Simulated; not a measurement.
Geometry relaxation of AlBNH$_{7}$O (part 1 of 2)

The run: geometry relaxation of AlBNH$_{7}$O. Method and program: RKS revPBE-D4/def2-SVP.

The input holds or restrains some coordinates. It belongs to a series of runs on one base structure; here: pulled along the bonds that form and break, towards end A. Figures and captions count atoms from 1; the log counts them from 0 in places.

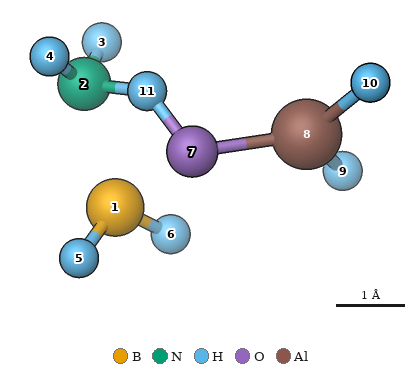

**Figure 1.** The starting structure (ball-and-stick view, seen at a tilt; atoms are numbered from 1 in the order of the input). Sticks mark near contacts. Bond lengths as drawn: Al–H 1.56 Å, Al–O 1.78 Å, B–H 1.19 Å, H–N 1.06 to 1.13 Å and H–O 1.16 Å.

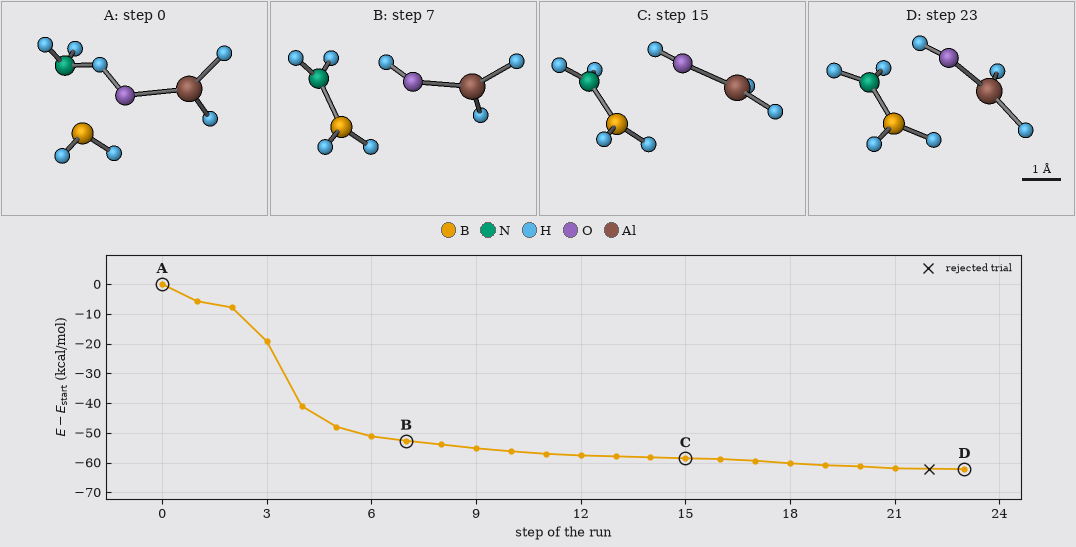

**Figure 2.** Frames of the restrained relaxation (ball-and-stick view, seen at a tilt) above the curves, on which the letters mark them (the first geometry is step 0 here and step 1 in the log).

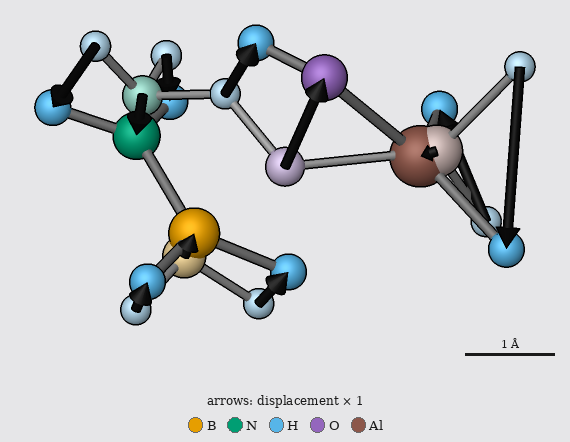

**Figure 3.** Start (faint) and end (solid) with the displacements as black arrows, at true length (ball-and-stick view, seen at a tilt). The two geometries are laid on each other by the best rigid fit. The energy falls by 62.2 kcal/mol in 23 geometry steps. The largest force component goes from 3.6 to 2.1 eV/Å. The line search rejected the trial step at point 22 (counted from 0) and went back. The largest move after the best rigid fit is that of H10, 2.06 Å. Largest moves by element: H 2.06 Å, O 1.24 Å, N 0.53 Å, B 0.31 Å, Al 0.19 Å. Distances before and after: N2–H11 1.135 → 2.268 Å, B1–N2 1.900 → 1.474 Å, O7–H11 1.165 → 0.991 Å, B1–H6 1.190 → 1.239 Å. Bonds break: N2–H11 (1.13 → 2.27 Å). Among the angles that change: H3–N2–H4 120.0° → 114.4°, O7–Al8–H10 120.0° → 115.4°, H9–Al8–H10 120.0° → 123.6°. (Atoms are counted from 1 in the order of the input.)

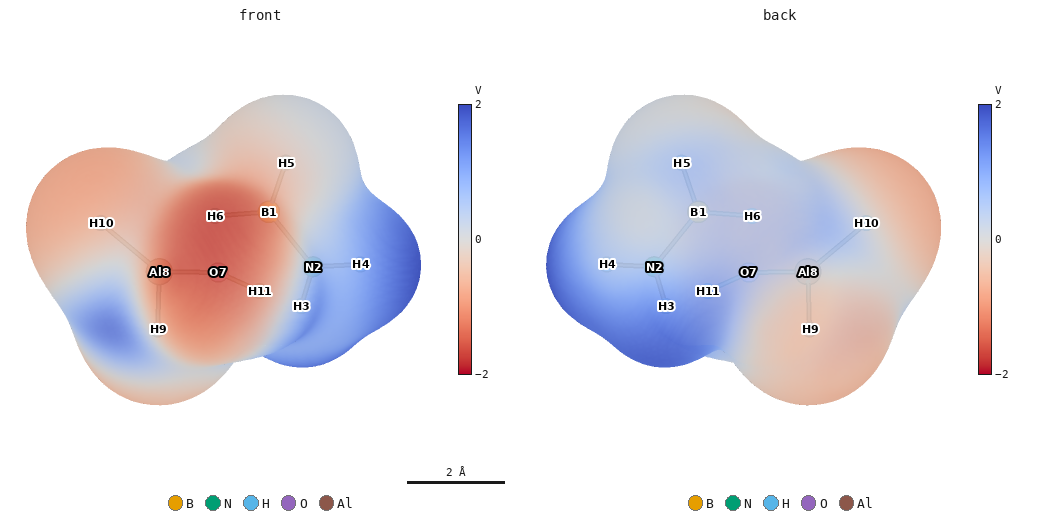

**Figure 4.** The molecular electrostatic potential painted on the density surface at 0.001 e/bohr³, seen at a tilt and from behind; the colour scale runs from red (negative) to blue (positive). A positive charge is drawn to the negative regions and a negative charge to the positive ones.

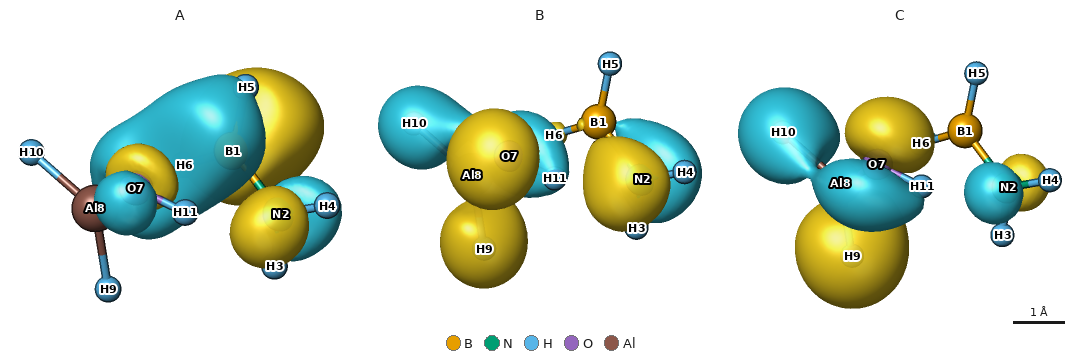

**Figure 5.** Three frontier orbitals at ±0.1 Å⁻³ᐟ² (yellow and cyan are the two phases). B is the HOMO−1 (−6.76 eV). By Hirshfeld shares it lies mainly on O7 (40 %), N2 (25 %), Al8 (10 %) and H9 (10 %). C is the HOMO (−6.45 eV). Its weight (Hirshfeld) is mainly on O7 (40 %), H9 (20 %), Al8 (20 %) and H10 (10 %). A is the LUMO (−1.64 eV). It lies mainly on B1 (50 %), N2 (15 %), Al8 (10 %) and O7 (10 %). The HOMO–LUMO gap is 4.81 eV between the orbital energies.

The input that produced these results follows, with the program's output.

## Input file
```yaml
crystal:
  periodic: [false, false, false]
  atoms:
    - { symbol: B, position_ang: [0.0, 0.0, 0.0] }
    - { symbol: "N", position_ang: [0.0, 0.0, 1.9] }
    - { symbol: H, position_ang: [-0.877, -0.2713, 2.43] }
    - { symbol: H, position_ang: [0.877, 0.2713, 2.43] }
    - { symbol: H, position_ang: [1.0305, 0.0, -0.595] }
    - { symbol: H, position_ang: [-1.0305, 0.0, -0.595] }
    - { symbol: O, position_ang: [-0.2139, 1.6086, 0.5392] }
    - { symbol: Al, position_ang: [-1.7146, 2.5509, 0.3706] }
    - { symbol: H, position_ang: [-2.9671, 1.9092, -0.3024] }
    - { symbol: H, position_ang: [-1.7772, 4.0185, 0.8959] }
    - { symbol: H, position_ang: [-0.1432, 1.0772, 1.5734] }
basis:
  gaussian: { orbitals: def2-SVP }
hamiltonian:
  xc: revpbe
  dispersion: d4
relax:
  f_tol: 0.15
  max_steps: 25
  restrain:
    - { distance: [0, 6], at: 2.61, k: 30.0 }
    - { distance: [10, 1], at: 2.26, k: 30.0 }
    - { distance: [0, 1], at: 1.55, k: 30.0 }
    - { distance: [10, 6], at: 1.01, k: 30.0 }
output:
  orbitals: {}
```

Command:
```bash
dft run input.yaml --threads 2 --pin off --max-ram 3072MiB --backend cpu --events-out ev --progress --plain --runs-dir out
```

## Log
```
The last accepted step is kept in [file] (removed where the run ends without a failure and the disk answers)
Engine: dft, aarch64-unknown-linux-gnu
Functional definition: revPBE
  parameter kappa = 1.245
  parameter beta = 0.06672455060314922
  exchange = pbe_x(kappa = kappa, mu = beta*pi^2/3)
  correlation = pbe_c(beta = beta)
1068 factors; their error is unknown
mean field evaluation 1: about -10904.5531 eV, gradient 7.1e1 eV
mean field evaluation 2: about -10813.2350 eV, gradient 1.9e2 eV
mean field evaluation 4: about -10914.0665 eV, gradient 2.3e1 eV
mean field evaluation 8: about -10915.1008 eV, gradient 1.1e-1 eV
mean field evaluation 16: about -10915.0549 eV, gradient 2.9e-4 eV
mean field -10915.05487643 eV, -401.1208682190 hartree, gradient 2.0e-5 eV, S^2 0.000000; 0 other end points of the search recorded, 0 dependent functions left out
the calculation of the forces begins
reference -10915.05493162 eV, -401.1208702471 hartree; 20, 20 occupied and 75, 75 virtual orbitals, 1068 factors
relax step   1: F+E_penalty+E_count = -10915.63653334 eV  Δ(F+E_penalty+E_count) = +0.000e0 eV  max|allowed force component| = 3.599e0 eV/Å  E_restraint = 33.34211914 eV  max|allowed force component, restraints' pulls added| = 3.412e1 eV/Å  Δτ_max = 0.0000 Å  (28 SCF iters, accepted)
  distance B 0 - O 6 = 1.7100 Å
  distance H 10 - N 1 = 1.1347 Å
  distance B 0 - N 1 = 1.9000 Å
  distance H 10 - O 6 = 1.1649 Å
these checks for a lower state are left out or cut short: starts, cluster_reference, orbital_swaps, neighbouring_geometries, increment
1068 factors; their error is unknown
mean field -10915.31468764 eV, -401.1304161049 hartree, gradient 1.7e-5 eV, S^2 0.000000; 0 other end points of the search recorded, 0 dependent functions left out
[... from here on the field's lines of each further geometry are left out, up to the last ...]
relax step   2: F+E_penalty+E_count = -10915.88591839 eV  Δ(F+E_penalty+E_count) = -2.494e-1 eV  max|allowed force component| = 2.914e0 eV/Å  E_restraint = 16.10658048 eV  max|allowed force component, restraints' pulls added| = 2.423e1 eV/Å  Δτ_max = 0.1946 Å  (34 SCF iters, accepted)
relax step   3: F+E_penalty+E_count = -10915.97641793 eV  Δ(F+E_penalty+E_count) = -9.050e-2 eV  max|allowed force component| = 2.528e0 eV/Å  E_restraint = 4.97182743 eV  max|allowed force component, restraints' pulls added| = 1.277e1 eV/Å  Δτ_max = 0.1948 Å  (33 SCF iters, accepted)
relax step   4: F+E_penalty+E_count = -10916.46860022 eV  Δ(F+E_penalty+E_count) = -4.922e-1 eV  max|allowed force component| = 2.204e0 eV/Å  E_restraint = 0.42297989 eV  max|allowed force component, restraints' pulls added| = 3.781e0 eV/Å  Δτ_max = 0.1946 Å  (35 SCF iters, accepted)
relax step   5: F+E_penalty+E_count = -10917.41364568 eV  Δ(F+E_penalty+E_count) = -9.450e-1 eV  max|allowed force component| = 1.364e0 eV/Å  E_restraint = 0.06691639 eV  max|allowed force component, restraints' pulls added| = 8.882e-1 eV/Å  Δτ_max = 0.1947 Å  (29 SCF iters, accepted)
relax step   6: F+E_penalty+E_count = -10917.71689005 eV  Δ(F+E_penalty+E_count) = -3.032e-1 eV  max|allowed force component| = 1.716e0 eV/Å  E_restraint = 0.06139880 eV  max|allowed force component, restraints' pulls added| = 8.175e-1 eV/Å  Δτ_max = 0.1948 Å  (28 SCF iters, accepted)
relax step   7: F+E_penalty+E_count = -10917.85719732 eV  Δ(F+E_penalty+E_count) = -1.403e-1 eV  max|allowed force component| = 1.969e0 eV/Å  E_restraint = 0.06934350 eV  max|allowed force component, restraints' pulls added| = 4.148e-1 eV/Å  Δτ_max = 0.2000 Å  (26 SCF iters, accepted)
relax step   8: F+E_penalty+E_count = -10917.92128404 eV  Δ(F+E_penalty+E_count) = -6.409e-2 eV  max|allowed force component| = 1.984e0 eV/Å  E_restraint = 0.07261463 eV  max|allowed force component, restraints' pulls added| = 3.278e-1 eV/Å  Δτ_max = 0.1999 Å  (28 SCF iters, accepted)
relax step   9: F+E_penalty+E_count = -10917.97510300 eV  Δ(F+E_penalty+E_count) = -5.382e-2 eV  max|allowed force component| = 1.995e0 eV/Å  E_restraint = 0.07288349 eV  max|allowed force component, restraints' pulls added| = 3.284e-1 eV/Å  Δτ_max = 0.1952 Å  (27 SCF iters, accepted)
relax step  10: F+E_penalty+E_count = -10918.03079859 eV  Δ(F+E_penalty+E_count) = -5.570e-2 eV  max|allowed force component| = 1.970e0 eV/Å  E_restraint = 0.07634501 eV  max|allowed force component, restraints' pulls added| = 2.527e-1 eV/Å  Δτ_max = 0.2000 Å  (28 SCF iters, accepted)
relax step  11: F+E_penalty+E_count = -10918.07427445 eV  Δ(F+E_penalty+E_count) = -4.348e-2 eV  max|allowed force component| = 1.942e0 eV/Å  E_restraint = 0.07890177 eV  max|allowed force component, restraints' pulls added| = 2.199e-1 eV/Å  Δτ_max = 0.2000 Å  (28 SCF iters, accepted)
relax step  12: F+E_penalty+E_count = -10918.11119726 eV  Δ(F+E_penalty+E_count) = -3.692e-2 eV  max|allowed force component| = 1.903e0 eV/Å  E_restraint = 0.08117780 eV  max|allowed force component, restraints' pulls added| = 1.942e-1 eV/Å  Δτ_max = 0.2000 Å  (28 SCF iters, accepted)
relax step  13: F+E_penalty+E_count = -10918.13533237 eV  Δ(F+E_penalty+E_count) = -2.414e-2 eV  max|allowed force component| = 1.885e0 eV/Å  E_restraint = 0.08209057 eV  max|allowed force component, restraints' pulls added| = 2.673e-1 eV/Å  Δτ_max = 0.1939 Å  (29 SCF iters, accepted)
relax step  14: F+E_penalty+E_count = -10918.14818905 eV  Δ(F+E_penalty+E_count) = -1.286e-2 eV  max|allowed force component| = 1.960e0 eV/Å  E_restraint = 0.08111900 eV  max|allowed force component, restraints' pulls added| = 5.072e-1 eV/Å  Δτ_max = 0.1962 Å  (29 SCF iters, accepted)
relax step  15: F+E_penalty+E_count = -10918.16263496 eV  Δ(F+E_penalty+E_count) = -1.445e-2 eV  max|allowed force component| = 1.875e0 eV/Å  E_restraint = 0.07886025 eV  max|allowed force component, restraints' pulls added| = 2.379e-1 eV/Å  Δτ_max = 0.1907 Å  (28 SCF iters, accepted)
relax step  16: F+E_penalty+E_count = -10918.17710453 eV  Δ(F+E_penalty+E_count) = -1.447e-2 eV  max|allowed force component| = 1.916e0 eV/Å  E_restraint = 0.08227130 eV  max|allowed force component, restraints' pulls added| = 1.672e-1 eV/Å  Δτ_max = 0.0613 Å  (29 SCF iters, accepted)
relax step  17: F+E_penalty+E_count = -10918.18713547 eV  Δ(F+E_penalty+E_count) = -1.003e-2 eV  max|allowed force component| = 1.964e0 eV/Å  E_restraint = 0.08337293 eV  max|allowed force component, restraints' pulls added| = 1.615e-1 eV/Å  Δτ_max = 0.0831 Å  (30 SCF iters, accepted)
relax step  18: F+E_penalty+E_count = -10918.21179882 eV  Δ(F+E_penalty+E_count) = -2.466e-2 eV  max|allowed force component| = 2.005e0 eV/Å  E_restraint = 0.08234762 eV  max|allowed force component, restraints' pulls added| = 3.214e-1 eV/Å  Δτ_max = 0.1915 Å  (28 SCF iters, accepted)
relax step  19: F+E_penalty+E_count = -10918.24956315 eV  Δ(F+E_penalty+E_count) = -3.776e-2 eV  max|allowed force component| = 2.054e0 eV/Å  E_restraint = 0.08196163 eV  max|allowed force component, restraints' pulls added| = 3.584e-1 eV/Å  Δτ_max = 0.1958 Å  (28 SCF iters, accepted)
relax step  20: F+E_penalty+E_count = -10918.27761123 eV  Δ(F+E_penalty+E_count) = -2.805e-2 eV  max|allowed force component| = 2.115e0 eV/Å  E_restraint = 0.07922644 eV  max|allowed force component, restraints' pulls added| = 5.061e-1 eV/Å  Δτ_max = 0.1962 Å  (28 SCF iters, accepted)
relax step  21: F+E_penalty+E_count = -10918.29442925 eV  Δ(F+E_penalty+E_count) = -1.682e-2 eV  max|allowed force component| = 2.139e0 eV/Å  E_restraint = 0.08423338 eV  max|allowed force component, restraints' pulls added| = 5.185e-1 eV/Å  Δτ_max = 0.1937 Å  (29 SCF iters, accepted)
relax step  22: F+E_penalty+E_count = -10918.32393007 eV  Δ(F+E_penalty+E_count) = -2.950e-2 eV  max|allowed force component| = 2.127e0 eV/Å  E_restraint = 0.08746775 eV  max|allowed force component, restraints' pulls added| = 1.729e-1 eV/Å  Δτ_max = 0.0816 Å  (30 SCF iters, accepted)
relax step  23: F+E_penalty+E_count = -10918.32714605 eV  Δ(F+E_penalty+E_count) = -3.216e-3 eV  max|allowed force component| = 2.064e0 eV/Å  E_restraint = 0.09444997 eV  max|allowed force component, restraints' pulls added| = 2.935e-1 eV/Å  Δτ_max = 0.1080 Å  (29 SCF iters, rejected (line search))
the calculation of the forces begins
reference -10917.77126520 eV, -401.2206936648 hartree; 20, 20 occupied and 75, 75 virtual orbitals, 1068 factors
relax step  24: F+E_penalty+E_count = -10918.33452592 eV  Δ(F+E_penalty+E_count) = -1.060e-2 eV  max|allowed force component| = 2.094e0 eV/Å  E_restraint = 0.09298790 eV  max|allowed force component, restraints' pulls added| = 4.934e-2 eV/Å  Δτ_max = 0.0517 Å  (30 SCF iters, accepted)
  distance B 0 - O 6 = 2.6023 Å
  distance H 10 - N 1 = 2.2682 Å
  distance B 0 - N 1 = 1.4745 Å
  distance H 10 - O 6 = 0.9908 Å
1068 factors; their error is unknown
mean field evaluation 192: about -10917.8122 eV, gradient 3.9e-1 eV
mean field -10917.77121184 eV, -401.2206917038 hartree, gradient 1.1e-5 eV, S^2 0.000000; 1 other end points of the search recorded, 0 dependent functions left out
the calculation of the forces begins
reference -10917.77126520 eV, -401.2206936648 hartree; 20, 20 occupied and 75, 75 virtual orbitals, 1068 factors
Total energy: -10918.33457928 eV, -401.2413950755 hartree
Atom 0 at     0.077870     0.308884     0.186024 Å, force    -0.359457    -0.884219     2.093869 eV/Å
Atom 1 at    -0.126988    -0.395171     1.465251 Å, force     0.346095     0.829621    -2.021323 eV/Å
Atom 2 at    -1.050793    -0.650288     1.818927 Å, force     0.012781     0.020591    -0.010914 eV/Å
Atom 3 at     0.651848    -0.809054     1.980698 Å, force    -0.049344     0.014633    -0.022862 eV/Å
Atom 4 at     1.173954     0.474289    -0.292316 Å, force     0.001955    -0.001199     0.014823 eV/Å
Atom 5 at    -0.941547     0.611597    -0.450292 Å, force     0.011958     0.004630     0.000237 eV/Å
Atom 6 at    -0.231526     2.574791     1.427732 Å, force     0.107859    -0.680113     0.230927 eV/Å
Atom 7 at    -1.650983     2.366850     0.399736 Å, force    -0.011947     0.006965     0.006795 eV/Å
Atom 8 at    -2.935318     1.598198     0.983669 Å, force     0.014146    -0.012463     0.005596 eV/Å
Atom 9 at    -1.690102     3.283175    -0.903622 Å, force    -0.001987    -0.001344     0.000902 eV/Å
Atom 10 at    -0.092416     1.801129     2.030893 Å, force    -0.072058     0.702897    -0.298049 eV/Å
Dipole moment:     0.091855    -0.711566     0.351682 e Å
```

## Trajectory as extended XYZ (Å, eV, eV/Å), 24 frames, from step=1 to step=24
```
11
Properties=species:S:1:pos:R:3:forces:R:3 step=1 energy=-10915.63653
B     0.0000    0.0000    0.0000   -0.4654   3.5899   2.7262
N     0.0000    0.0000    1.9000    0.2250  -2.0759   0.7009
H    -0.8770   -0.2713    2.4300    1.5968  -0.1788  -0.1815
H     0.8770    0.2713    2.4300   -0.8995  -1.6280  -0.1314
H     1.0305    0.0000   -0.5950    0.7807  -0.7108   0.2156
H    -1.0305    0.0000   -0.5950   -0.7917  -1.6547  -0.0476
O    -0.2139    1.6086    0.5392   -0.8518   3.2211  -3.5990
Al   -1.7146    2.5509    0.3706    1.0189  -0.4069  -0.4478
H    -2.9671    1.9092   -0.3024   -0.4200  -0.3115  -0.2063
H    -1.7772    4.0185    0.8959    0.1112   0.4551   0.3249
H    -0.1432    1.0772    1.5734   -0.3041  -0.2995   0.6459
11
Properties=species:S:1:pos:R:3:forces:R:3 step=2 energy=-10915.88592
B     0.0128   -0.1203    0.0645   -0.3301   2.7357   2.9142
N     0.0303   -0.1633    1.8626    0.0773   0.1482  -1.1382
H    -0.8561   -0.2906    2.4274    1.3481  -0.2041  -0.6572
H     0.8604    0.2310    2.4215   -1.2581  -1.3916  -0.9220
H     1.0356   -0.0171   -0.5826    0.3108  -0.6147   0.5416
H    -1.0277   -0.0317   -0.5823   -0.1149  -1.2641   0.5838
O    -0.2127    1.8016    0.5645    0.4751  -0.1048   0.0712
Al   -1.7372    2.5748    0.3602   -0.1151   0.4411  -0.2798
H    -2.9748    1.9031   -0.3066   -0.3971  -0.3294  -0.2504
H    -1.7780    4.0291    0.9016   -0.1300   0.6378   0.2644
H    -0.1686    1.2476    1.5158    0.1341  -0.0541  -1.1275
11
Properties=species:S:1:pos:R:3:forces:R:3 step=3 energy=-10915.97642
B     0.0256   -0.2569    0.1342   -0.2198   2.4146   2.5282
N     0.0611   -0.3349    1.8128    0.0819   0.9857  -0.7805
H    -0.8410   -0.2927    2.4098    1.5414  -0.3374  -1.4054
H     0.8380    0.2149    2.3962   -1.6097  -1.8104  -1.7905
H     1.0336   -0.0244   -0.5698   -0.1120  -0.8005   0.9587
H    -1.0206   -0.0451   -0.5658    0.3899  -1.3335   1.0576
O    -0.2113    1.9421    0.6048    1.2513  -0.5337   0.5915
Al   -1.7495    2.5879    0.3580   -1.0849   0.9675  -0.3319
H    -2.9791    1.8985   -0.3102   -0.3284  -0.3433  -0.2418
H    -1.7824    4.0386    0.9045   -0.3101   0.7382   0.1879
H    -0.1905    1.4362    1.4721    0.4004   0.0527  -0.7738
```

Run time: the revPBE-D4/def2-SVP relaxation behind this (11 atoms in its input) needed 45 s of wall time on 2 threads of Arm Neoverse V1, with a peak memory of 0.15 GiB. The host was shared with other jobs. The program was a development build.
